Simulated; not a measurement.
# P on the Se site in CdSe: how the atoms around it move

P on the Se site in CdSe, a crystal with space group P6₃mc: charge state −1, in a supercell of 72 atoms whose total spin moment was set to 2 μB. The atoms were relaxed with PBE.

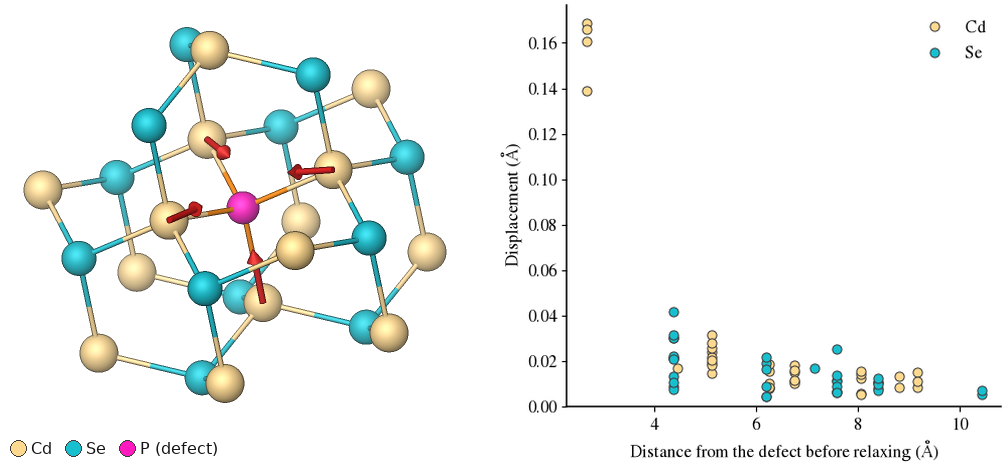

Left: the surroundings of the defect before relaxing, with arrows 9 times as long as the displacements. Right: how far each other atom moves.

The nearest neighbours of the P atom are four Cd. Their distance from it shrinks from 2.68 to 2.53 Å on average. The largest displacement of another atom is 0.17 Å; beyond 6.6 Å, half the shortest distance between a defect and its periodic image, no atom moves by more than 0.03 Å.

Run time: 8.6 min on 4 threads of Arm Neoverse V2, shared host (relaxation of atoms, PBE, spin-polarised, Cd36PSe35, 72 atoms, charge -1, k-mesh 1×1×1, cutoff 420 eV).
